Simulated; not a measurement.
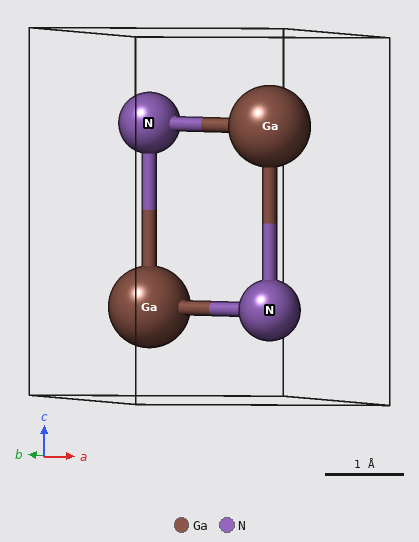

Figure 1. The structure (ball-and-stick view of the cell of the calculation, seen at an oblique angle). An atom can appear more than once, as a periodic image.

Single-point calculation, with input and output: GaN

The run: single-point calculation of GaN (P6₃/mmc, 4 atoms in the cell). Method and program: DFT, PBEsol, plane waves, PAW, no spin polarisation.

The structure was built on a prototype by a generator. Some settings of this run were made unusual or wrong on purpose. The geometry comes from this level: r2SCAN.

## The input
```yaml
crystal:
  lattice:
    - [3.3000346668, 0.0, 0.0]
    - [-1.6500173334, 2.8579138548, 0.0]
    - [0.0, 0.0, 4.7558752377]
  atoms:
    - { symbol: Ga, position: [0.3333333333, 0.6666666667, 0.25] }
    - { symbol: Ga, position: [0.6666666667, 0.3333333333, 0.75] }
    - { symbol: "N", position: [0.6666666667, 0.3333333333, 0.25] }
    - { symbol: "N", position: [0.3333333333, 0.6666666667, 0.75] }
kpoints:
  mp_grid: { grid: [6, 6, 4] }
hamiltonian:
  xc: pbesol
scf:
  occupations: { method: fixed }
  n_extra_bands: 5
  max_iter: 83
output:
  forces: true
  stress: true
  eigenvalues: true
basis:
  ecutwfc: 160
```

Run as:
```bash
dft run input.yaml --threads 4 --pin off --max-ram 3686MiB --backend cpu --events-out ev --progress --plain --runs-dir out
```

## The program's output
```
Warning: basis.ecutwfc = 160 eV is below the records' recommended 420 eV, and the density's cutoff is lower with it unless basis.ecutrho_ratio is high enough to keep the records' density cutoff: compare with a run at a higher cutoff
scf.n_extra_bands = 5 over 18 filled bands (N_el = 36.0): the run solves 23 bands
Engine: dft, aarch64-unknown-linux-gnu
Pseudopotentials: kind: paw
Pseudopotential: Ga, paw, valence charge 13, recommended cutoff 420 eV (normal), Ga.paw
Pseudopotential: N, paw, valence charge 5, recommended cutoff 420 eV (normal), N.paw
Functional definition: PBEsol
  exchange = pbesol_x
  correlation = pbesol_c
Crystal: 4 atoms, lattice volume = 44.854 Å³
Basis set: ecut = 160 eV, 207 PW (Γ), exchange–correlation on 30×30×40 points (8 copies of the dense FFT grid, shifted against one another)
Bands: 23, of which v1, the nominal top of the filled ones, is band 18 counted from 1 (17 counted from 0)
Symmetry: 24 space group operations
Space group: P63/mmc (ITA 194), of the structure as read, at distance tolerance 3.6e-5 Å
k-points: 21 of 144
Non-local potential: Ga, projectors of the file, l = 0: 2, l = 1: 2, l = 2: 3, l = 3: 1
Non-local potential: N, projectors of the file, l = 0: 2, l = 1: 2, l = 2: 1
PAW form: soft (Blöchl's): semilocal exchange-correlation on the pseudo side does not see the compensation charge
PAW frozen core: Ga, regenerated for the run's functional, and the local potential with it (the file was generated under x = pbe(κ = 0.804, μ = 0.2195149727645171), c = pbe(β = 0.06672455060314922))
PAW frozen core: N, regenerated for the run's functional, and the local potential with it (the file was generated under x = pbe(κ = 0.804, μ = 0.2195149727645171), c = pbe(β = 0.06672455060314922))
PAW one-centre angular grid: Ga, 590 points (default); XC on 64 Gauss nodes
PAW one-centre angular grid: N, 110 points (default); XC on 64 Gauss nodes
Initial density: superposition of atomic densities (neutral atoms: chi_scale 0, normalization atom), corrected by the library's trained network
Initial wavefunctions: pseudopotential atomic-orbital guess
Functional: x = pbesol(κ = 0.804, μ = 0.12345679012345678), c = pbesol(β = 0.046)
SCF iter   1: F=—  HF=-8195.560788 eV  |F-HF|=—  |Δ(HF+E_count)|=         —  Δρ=2.40e-1  dr2=1.23e1  ethr=1.77e-3  ⟨swp⟩=4.0  Hψ=1734  notcnv=0  defer=55
preconditioner: auto → Resta (q_TF=auto, 2.630 Å⁻¹)  ε∞=4.9  [insulator: Δε(μ)=0.085 eV  Ē_g=16.788 eV  n_scr=20 (ndim 8)  ℏωp=33.3 eV  f_vac=0.067  ε∞_Penn≈4.9  vacuum switching on, ρ_ref=2.0e-2 e/Å³]
SCF iter   2: F=—  HF=-8176.209392 eV  |F-HF|=—  |Δ(HF+E_count)|=    1.94e1  Δρ=7.02e-2  dr2=1.06e0  ethr=1.77e-3  ⟨swp⟩=3.0  Hψ=1474  notcnv=0  defer=52
SCF iter   3: F=—  HF=-8174.117596 eV  |F-HF|=—  |Δ(HF+E_count)|=    2.09e0  Δρ=1.69e-2  dr2=7.72e-2  ethr=1.77e-3  ⟨swp⟩=2.0  Hψ=921  notcnv=0  defer=56
SCF iter   4: F=—  HF=-8174.115449 eV  |F-HF|=—  |Δ(HF+E_count)|=   2.15e-3  Δρ=6.09e-3  dr2=1.56e-2  ethr=2.14e-4  ⟨swp⟩=3.0  Hψ=971  notcnv=0  defer=63
SCF iter   5: F=—  HF=-8174.108405 eV  |F-HF|=—  |Δ(HF+E_count)|=   7.04e-3  Δρ=1.95e-3  dr2=1.73e-3  ethr=4.33e-5  ⟨swp⟩=3.0  Hψ=881  notcnv=0  defer=63
SCF iter   6: F=—  HF=-8174.107692 eV  |F-HF|=—  |Δ(HF+E_count)|=   7.13e-4  Δρ=8.91e-4  dr2=1.64e-4  ethr=4.79e-6  ⟨swp⟩=2.0  Hψ=881  notcnv=0  defer=63
SCF iter   7: F=—  HF=-8174.107607 eV  |F-HF|=—  |Δ(HF+E_count)|=   8.44e-5  Δρ=1.35e-4  dr2=4.68e-6  ethr=4.57e-7  ⟨swp⟩=2.0  Hψ=782  notcnv=0  defer=28
SCF iter   8: F=—  HF=-8174.102172 eV  |F-HF|=—  |Δ(HF+E_count)|=   5.43e-3  Δρ=7.61e-5  dr2=1.26e-6  ethr=1.30e-8  ⟨swp⟩=2.0  Hψ=855  notcnv=0  defer=37
SCF iter   9: F=—  HF=-8174.102172 eV  |F-HF|=—  |Δ(HF+E_count)|=   1.37e-8  Δρ=3.71e-5  dr2=3.23e-7  ethr=3.50e-9  ⟨swp⟩=1.0  Hψ=462  notcnv=0  defer=37
SCF iter  10: F=-8174.102172 eV  HF=-8174.102172 eV  |F-HF|=9.27e-10  |Δ(HF+E_count)|=   3.88e-9  Δρ=2.72e-6  dr2=2.44e-9  ethr=2.78e-10  ⟨swp⟩=8.5  Hψ=1992  notcnv=0
SCF 1 converged in 10 iterations: F = -8174.102172 eV  dr2 = 2.44e-9
  greatest PAW one-centre occupation: 1.012 electrons in one spin orbital (limit 2), on the Ga atom at site 1 (counted from 0), in its partial waves of l = 2
```

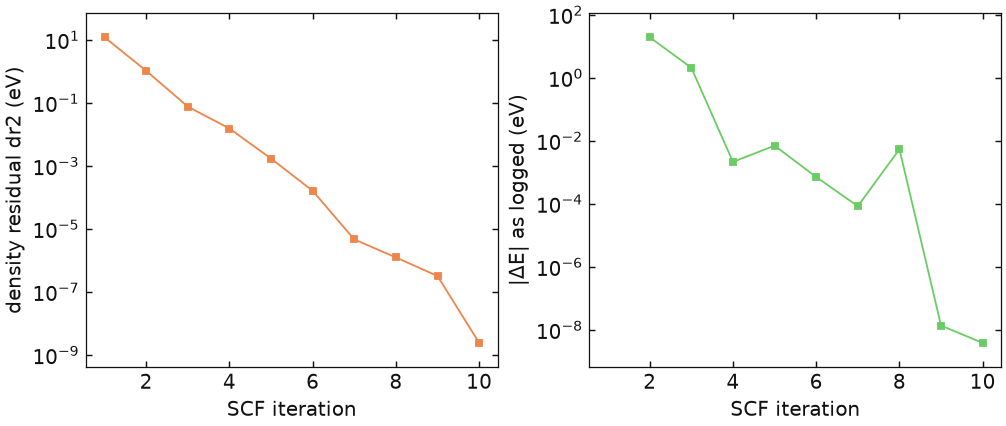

Figure 2. Convergence of the self-consistent field: density residual dr2 and size of the energy change against the SCF iteration. The residual falls at every step.

```
SCF converged after 10 iterations
Free energy (F): -8174.102172 eV
Harris-Foulkes:  -8174.102172 eV  (|F-HF|=9.27e-10)
Internal energy: -8174.102172 eV  (E = F + TS)
E sigma→0 (E₀):  -8174.102172 eV
Fermi energy:    10.757555 eV
--- Per-component energies (eV) ---
  E_band       = -196.486216
  E_kinetic    = 557.294745
  E_local      = -3754.757618  (includes V_loc(G=0)·N_el)
  E_nonlocal   = 1048.097348
  E_hartree    = 1698.236523
  E_xc         = -271.759832
  E_vxc        = -288.343423  (∫ρ·V_xc dr)
  E_paw        = -4253.964686  (= ΣΔE_a)
  E_vpaw       = -1155.288990  (= ΣTr[D̂ρ^β])
  E_aug_tail   = 0.039473  (compensation charges beyond the density's cutoff)
  E_ewald      = -3199.070278
  E_core_change = 1.782153  (= ΣΔE_core)
  E_smearing   = -0.000000  (= −TS)
  E_closure    = -0.000000  (closes the sum)
  Σ components = -8174.102172   (vs F -8174.102172, Δ=0.00e0)
--- Forces (eV/Å), atoms counted from 1 ---
  atom   1  Ga    -0.00000000    -0.00000000    -0.00000000
  atom   2  Ga     0.00000000     0.00000000     0.00000000
  atom   3  N      0.00000000     0.00000000    -0.00000000
  atom   4  N     -0.00000000    -0.00000000     0.00000000
  max |Σ_I F_I| component: 2.78e-17 eV/Å
--- Stress (GPa, compression-positive) ---
       -8.319161      -0.000000      -0.000000
       -0.000000      -8.319161       0.000000
       -0.000000       0.000000      40.311801
  P = ⅓ Tr σ = 7.8912 GPa (78.912 kbar)
--- Band table (eV; the first three rows and the last of 21) ---
  k-point 0: bands = ["-13.3812", "-13.3812", "-13.0156", "-13.0156", "-12.8818", "-12.8818", "-12.8016", "-11.7547", "-11.6347", "-11.6347", "-7.5518", "-4.8432", "3.6089", "8.2034", "8.2034", "9.8630", "9.8630", "10.2940", "10.8785", "11.5044", "18.1535", "18.1535", "20.3088"]
  k-point 1: bands = ["-13.0186", "-12.8365", "-12.8365", "-12.7786", "-12.7786", "-12.3878", "-12.0266", "-12.0266", "-11.9548", "-11.9548", "-7.2552", "-5.4070", "4.5441", "8.5956", "8.5956", "8.6715", "9.6107", "9.6107", "11.4365", "12.7622", "18.2266", "18.2266", "19.2332"]
  k-point 2: bands = ["-13.5362", "-13.5362", "-12.9213", "-12.9213", "-12.9213", "-12.9213", "-12.6291", "-12.6291", "-12.6291", "-12.6291", "-6.4809", "-6.4809", "6.2043", "6.2043", "8.9590", "8.9590", "8.9590", "8.9590", "12.6795", "12.6795", "17.8352", "17.8352", "18.7039"]
  k-point 20: bands = ["-12.8642", "-12.8642", "-12.6197", "-12.6197", "-12.4602", "-12.4602", "-12.4175", "-12.4175", "-12.3255", "-12.3255", "-4.8744", "-4.8744", "2.5948", "2.5948", "5.2292", "5.2292", "10.0382", "10.0382", "15.1675", "15.1675", "18.4438", "18.4438", "18.6842"]
```

## Outcome

| quantity | value |
| --- | --- |
| outcome | converged |
| space group (tolerance 0.01 Å) | P6₃/mmc (194) |
| electrons treated | 36 |
| free energy | −8174.1022 eV |
| Fermi energy | 10.758 eV |
| gap on the k-point mesh | 0.12 eV |
| pressure | 7.89 GPa |
| largest force (length of the vector) | under 0.001 eV/Å |
| hardware | 4 threads of Arm Neoverse N1, 112 GiB of memory available, shared host |
| wall time | 0.61 s (CPU time 1.4 s) |
| peak memory | 0.26 GiB |

Some settings of this run were drawn to be unusual or wrong. It converged; results that depend on the unusual settings are not reference values. The program warns: the cutoff is below the recommended one.
